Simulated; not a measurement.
**Geometry relaxation, with input and output: CH5BOSi (part 1 of 2)**

The run: geometry relaxation of CH5BOSi. Method and program: RKS r2SCAN-D4/def2-SVP.

Figures and captions count atoms from 1; the log counts them from 0 in places.

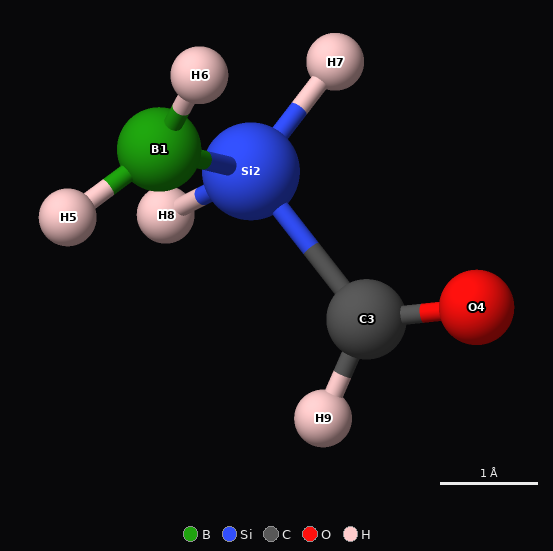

Fig. 1: The structure as given in the input (ball-and-stick view, seen at a tilt; atoms are numbered from 1 in the order of the input).

## Input
```yaml
crystal:
  periodic: [false, false, false]
  atoms:
    - { symbol: B, position_ang: [-0.936107, 0.850536, -1.047737] }
    - { symbol: Si, position_ang: [0.582108, -0.323792, -0.487959] }
    - { symbol: C, position_ang: [0.32814, -0.465688, 1.472871] }
    - { symbol: O, position_ang: [0.869662, 0.270214, 2.267907] }
    - { symbol: H, position_ang: [-2.048569, 0.384704, -1.203877] }
    - { symbol: H, position_ang: [-0.79088, 2.053868, -1.13815] }
    - { symbol: H, position_ang: [1.967067, 0.217141, -0.705888] }
    - { symbol: H, position_ang: [0.486993, -1.740446, -0.996743] }
    - { symbol: H, position_ang: [-0.369915, -1.292837, 1.822576] }
basis:
  gaussian: { orbitals: def2-SVP }
hamiltonian:
  xc: r2scan
  dispersion: d4
output:
  forces: true
relax:
  f_tol: 0.003
  max_steps: 120
```

Hardware: 1 thread of Arm Neoverse V2, 24 GiB of memory available, shared host.

Launch command:
```bash
dft run input.yaml --threads 1 --pin off --max-ram 2560MiB --backend cpu --events-out ev --progress --plain --runs-dir out
```

## The program's output
```
The last accepted step is kept in [file] (removed where the run ends without a failure and the disk answers)
Engine: dft, aarch64-unknown-linux-gnu
Functional definition: r2SCAN
  parameter k0 = 0.174
  parameter k1 = 0.065
  parameter a1 = 4.9479
  exchange = r2scan_x(k0 = k0, k1 = k1, a1 = a1)
  correlation = r2scan_c
941 factors; their error is unknown
mean field evaluation 1: about -11705.8260 eV, gradient 3.7e1 eV
mean field evaluation 2: about -11668.2682 eV, gradient 1.2e2 eV
mean field evaluation 4: about -11708.8519 eV, gradient 5.1e0 eV
mean field evaluation 8: about -11708.9452 eV, gradient 2.8e-1 eV
mean field evaluation 16: about -11708.8893 eV, gradient 8.3e-5 eV
mean field -11708.88933819 eV, -430.2937466081 hartree, gradient 2.0e-5 eV, S^2 0.000000; 0 other end points of the search recorded, 0 dependent functions left out
the calculation of the forces begins
reference -11708.88934783 eV, -430.2937469624 hartree; 19, 19 occupied and 66, 66 virtual orbitals, 941 factors
relax step   1: F+E_penalty+E_count = -11708.92723358 eV  Δ(F+E_penalty+E_count) = +0.000e0 eV  max|allowed force component| = 3.997e-1 eV/Å  Δτ_max = 0.0000 Å  (27 SCF iters, accepted)
these checks for a lower state are left out or cut short: starts, cluster_reference, orbital_swaps, neighbouring_geometries, increment
941 factors; their error is unknown
mean field -11708.89769739 eV, -430.2940538031 hartree, gradient 1.6e-5 eV, S^2 0.000000; 0 other end points of the search recorded, 0 dependent functions left out
[... from here on the field's lines of each further geometry are left out, up to the last ...]
relax step   2: F+E_penalty+E_count = -11708.93565093 eV  Δ(F+E_penalty+E_count) = -8.417e-3 eV  max|allowed force component| = 7.855e-2 eV/Å  Δτ_max = 0.0155 Å  (32 SCF iters, accepted)
relax step   3: F+E_penalty+E_count = -11708.93470056 eV  Δ(F+E_penalty+E_count) = +9.504e-4 eV  max|allowed force component| = 1.665e-1 eV/Å  Δτ_max = 0.0140 Å  (30 SCF iters, rejected (line search))
relax step   4: F+E_penalty+E_count = -11708.93638268 eV  Δ(F+E_penalty+E_count) = -7.317e-4 eV  max|allowed force component| = 6.528e-2 eV/Å  Δτ_max = 0.0068 Å  (32 SCF iters, accepted)
relax step   5: F+E_penalty+E_count = -11708.93643192 eV  Δ(F+E_penalty+E_count) = -4.925e-5 eV  max|allowed force component| = 2.797e-2 eV/Å  Δτ_max = 0.0056 Å  (24 SCF iters, accepted)
relax step   6: F+E_penalty+E_count = -11708.93648090 eV  Δ(F+E_penalty+E_count) = -4.897e-5 eV  max|allowed force component| = 2.790e-2 eV/Å  Δτ_max = 0.0053 Å  (24 SCF iters, accepted)
relax step   7: F+E_penalty+E_count = -11708.93652875 eV  Δ(F+E_penalty+E_count) = -4.785e-5 eV  max|allowed force component| = 8.083e-3 eV/Å  Δτ_max = 0.0021 Å  (24 SCF iters, accepted)
relax step   8: F+E_penalty+E_count = -11708.93655597 eV  Δ(F+E_penalty+E_count) = -2.722e-5 eV  max|allowed force component| = 1.487e-2 eV/Å  Δτ_max = 0.0082 Å  (24 SCF iters, accepted)
relax step   9: F+E_penalty+E_count = -11708.93661290 eV  Δ(F+E_penalty+E_count) = -5.693e-5 eV  max|allowed force component| = 1.680e-2 eV/Å  Δτ_max = 0.0165 Å  (31 SCF iters, accepted)
relax step  10: F+E_penalty+E_count = -11708.93662497 eV  Δ(F+E_penalty+E_count) = -1.207e-5 eV  max|allowed force component| = 2.030e-2 eV/Å  Δτ_max = 0.0430 Å  (31 SCF iters, accepted)
relax step  11: F+E_penalty+E_count = -11708.93667446 eV  Δ(F+E_penalty+E_count) = -4.949e-5 eV  max|allowed force component| = 7.457e-3 eV/Å  Δτ_max = 0.0156 Å  (31 SCF iters, accepted)
relax step  12: F+E_penalty+E_count = -11708.93668296 eV  Δ(F+E_penalty+E_count) = -8.497e-6 eV  max|allowed force component| = 2.951e-3 eV/Å  Δτ_max = 0.0021 Å  (24 SCF iters, accepted)
relax step  13: F+E_penalty+E_count = -11708.93670232 eV  Δ(F+E_penalty+E_count) = -1.936e-5 eV  max|allowed force component| = 3.890e-3 eV/Å  Δτ_max = 0.0109 Å  (32 SCF iters, accepted)
relax step  14: F+E_penalty+E_count = -11708.93670753 eV  Δ(F+E_penalty+E_count) = -5.212e-6 eV  max|allowed force component| = 4.540e-3 eV/Å  Δτ_max = 0.0076 Å  (32 SCF iters, accepted)
relax step  15: F+E_penalty+E_count = -11708.93670093 eV  Δ(F+E_penalty+E_count) = +6.600e-6 eV  max|allowed force component| = 1.029e-2 eV/Å  Δτ_max = 0.0083 Å  (31 SCF iters, rejected (line search))
relax step  16: F+E_penalty+E_count = -11708.93671112 eV  Δ(F+E_penalty+E_count) = -3.588e-6 eV  max|allowed force component| = 4.349e-3 eV/Å  Δτ_max = 0.0030 Å  (24 SCF iters, accepted)
relax step  17: F+E_penalty+E_count = -11708.93671161 eV  Δ(F+E_penalty+E_count) = -4.918e-7 eV  max|allowed force component| = 3.061e-3 eV/Å  Δτ_max = 0.0005 Å  (19 SCF iters, accepted)
the calculation of the forces begins
reference -11708.89878207 eV, -430.2940936643 hartree; 19, 19 occupied and 66, 66 virtual orbitals, 941 factors
relax step  18: F+E_penalty+E_count = -11708.93671184 eV  Δ(F+E_penalty+E_count) = -2.349e-7 eV  max|allowed force component| = 1.330e-3 eV/Å  Δτ_max = 0.0005 Å  (20 SCF iters, accepted)
941 factors; their error is unknown
mean field evaluation 128: about -11705.8148 eV, gradient 3.7e1 eV
```

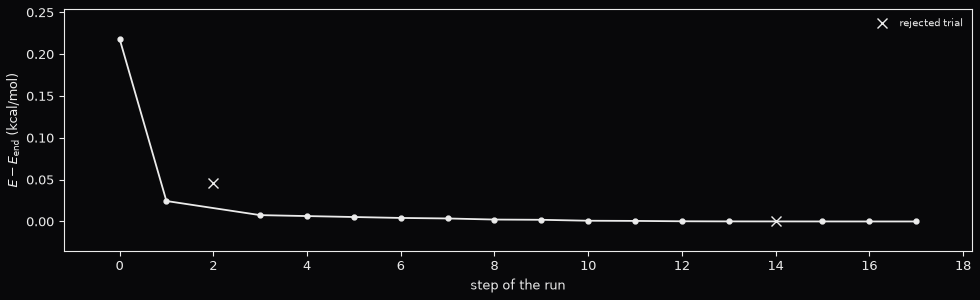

Fig. 2: Progress of the relaxation, step by step (the first geometry is step 0 here and step 1 in the log).

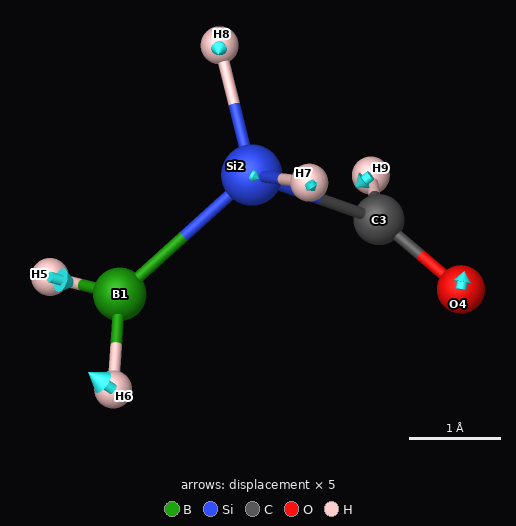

Fig. 3: The starting structure with the displacements as teal arrows, magnified 5 times (ball-and-stick view, seen at a tilt). The two geometries are laid on each other by the best rigid fit. The atom that moves furthest after the best rigid fit is H6 (0.073 Å). Largest moves by element: H 0.073 Å, O 0.041 Å, Si 0.019 Å, C 0.014 Å, B 0.008 Å. Among the contacts that change: Si2–C3 1.982 → 1.964 Å, Si2–H7 1.503 → 1.491 Å, Si2–H8 1.508 → 1.498 Å, B1–H5 1.216 → 1.208 Å. The energy falls by 0.22 kcal/mol in 17 geometry steps. The largest force component goes from 0.4 to 0.0013 eV/Å. The line search rejected the trial steps at points 2, 14 (counted from 0) and went back. (Atoms are counted from 1 in the order of the input.)

```
mean field -11708.89877246 eV, -430.2940933114 hartree, gradient 3.0e-5 eV, S^2 0.000000; 1 other end points of the search recorded, 0 dependent functions left out
the calculation of the forces begins
reference -11708.89878207 eV, -430.2940936643 hartree; 19, 19 occupied and 66, 66 virtual orbitals, 941 factors
Total energy: -11708.93672145 eV, -430.2954879108 hartree
Atom 0 at    -0.932358     0.846662    -1.041187 Å, force     0.000120    -0.000570     0.000690 eV/Å
Atom 1 at     0.593290    -0.315408    -0.475882 Å, force    -0.000266     0.000183    -0.001038 eV/Å
Atom 2 at     0.322733    -0.474495     1.462874 Å, force     0.000408    -0.000219     0.001330 eV/Å
Atom 3 at     0.882929     0.231293     2.263620 Å, force    -0.000542    -0.000458    -0.000766 eV/Å
Atom 4 at    -2.043706     0.382601    -1.131661 Å, force     0.000236     0.000322    -0.000187 eV/Å
Atom 5 at    -0.793590     2.033372    -1.208202 Å, force    -0.000092     0.000043    -0.000162 eV/Å
Atom 6 at     1.964497     0.230995    -0.687405 Å, force    -0.000315    -0.000165     0.000188 eV/Å
Atom 7 at     0.498558    -1.712528    -1.006817 Å, force     0.000172     0.000276     0.000408 eV/Å
Atom 8 at    -0.403855    -1.268792     1.807659 Å, force     0.000278     0.000588    -0.000462 eV/Å
Dipole moment:    -0.202132    -0.195773    -0.276140 e Å
```

## Trajectory as extended XYZ (Å, eV, eV/Å), 18 frames, from step=1 to step=18
```
9
Properties=species:S:1:pos:R:3:forces:R:3 step=1 energy=-11708.92723
B    -0.9361    0.8505   -1.0477   -0.1228   0.1069  -0.0142
Si    0.5821   -0.3238   -0.4880    0.1597  -0.1082   0.1245
C     0.3281   -0.4657    1.4729    0.1473   0.2052   0.1935
O     0.8697    0.2702    2.2679   -0.2877  -0.3849  -0.3997
H    -2.0486    0.3847   -1.2039    0.1796   0.0902   0.0224
H    -0.7909    2.0539   -1.1381   -0.0402  -0.2055   0.0043
H     1.9671    0.2171   -0.7059   -0.1869  -0.0646   0.0204
H     0.4870   -1.7404   -0.9967    0.0101   0.1831   0.0575
H    -0.3699   -1.2928    1.8226    0.1410   0.1778  -0.0086
9
Properties=species:S:1:pos:R:3:forces:R:3 step=2 energy=-11708.93565
B    -0.9331    0.8489   -1.0397   -0.0353   0.0271  -0.0306
Si    0.5851   -0.3261   -0.4846    0.0378  -0.0454   0.0786
C     0.3270   -0.4687    1.4661   -0.0253   0.0095  -0.0649
O     0.8623    0.2694    2.2543   -0.0114  -0.0308  -0.0143
H    -2.0404    0.3879   -1.1969    0.0442   0.0204   0.0170
H    -0.7912    2.0453   -1.1375   -0.0068  -0.0526   0.0090
H     1.9598    0.2158   -0.7051   -0.0450  -0.0134   0.0102
H     0.4899   -1.7328   -0.9957   -0.0009   0.0462  -0.0002
H    -0.3709   -1.2860    1.8222    0.0427   0.0390  -0.0047
9
Properties=species:S:1:pos:R:3:forces:R:3 step=3 energy=-11708.93470 accepted=F
B    -0.9315    0.8466   -1.0450    0.0049   0.0009   0.0210
Si    0.5841   -0.3268   -0.4809   -0.0480   0.0474  -0.0111
C     0.3166   -0.4599    1.4630    0.1194  -0.1665  -0.0383
O     0.8697    0.2632    2.2516   -0.0244   0.0824   0.0298
H    -2.0382    0.3882   -1.1929   -0.0113  -0.0075  -0.0077
H    -0.7907    2.0406   -1.1394    0.0015   0.0143  -0.0118
H     1.9556    0.2157   -0.6966    0.0132   0.0020   0.0079
H     0.4881   -1.7273   -0.9991    0.0022  -0.0160   0.0104
H    -0.3652   -1.2866    1.8223   -0.0575   0.0430  -0.0003
9
Properties=species:S:1:pos:R:3:forces:R:3 step=4 energy=-11708.93638
B    -0.9313    0.8468   -1.0410   -0.0096   0.0071   0.0154
Si    0.5859   -0.3279   -0.4825    0.0026  -0.0071   0.0202
C     0.3251   -0.4674    1.4625   -0.0320  -0.0346  -0.0653
O     0.8606    0.2703    2.2498    0.0291   0.0365   0.0409
H    -2.0383    0.3884   -1.1905    0.0014  -0.0033  -0.0027
H    -0.7904    2.0414   -1.1360    0.0033  -0.0014  -0.0079
H     1.9576    0.2150   -0.7007    0.0026   0.0011   0.0020
H     0.4897   -1.7296   -0.9990    0.0007  -0.0008  -0.0062
H    -0.3704   -1.2834    1.8205    0.0019   0.0024   0.0035
```

The run behind this (9 atoms in its input) took 83 s of wall time on one thread of Arm Neoverse V2. The machine was shared, so the time is rough. The program was a development build.
